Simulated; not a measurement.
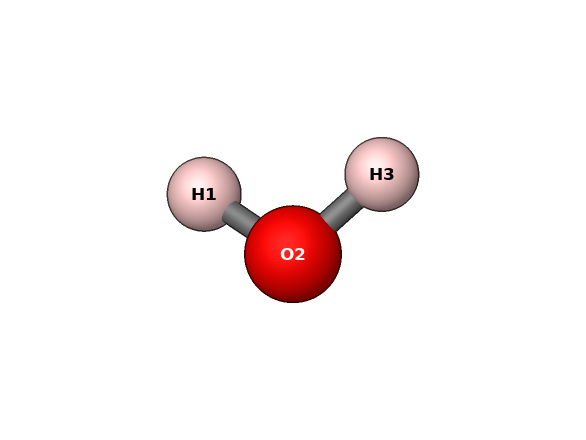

The questions are on Mulliken charges. Computed geometry: PBE0-D4/def2-TZVP optimisation. Level of theory: RKS PBE0-D4/def2-TZVP.

List the Mulliken charges.

| atom | value (e) |
| --- | --- |
| H1 | 0.32 |
| O2 | −0.65 |
| H3 | 0.32 |

Mulliken values depend strongly on the basis set and can even reverse the polarity of a bond.

A run of the PBE0-D4/def2-TZVP relaxation behind this (3 atoms in its input) took 0.8 s of wall time on 4 threads of Arm Neoverse V1. The host was shared with other jobs. The program was a development build.
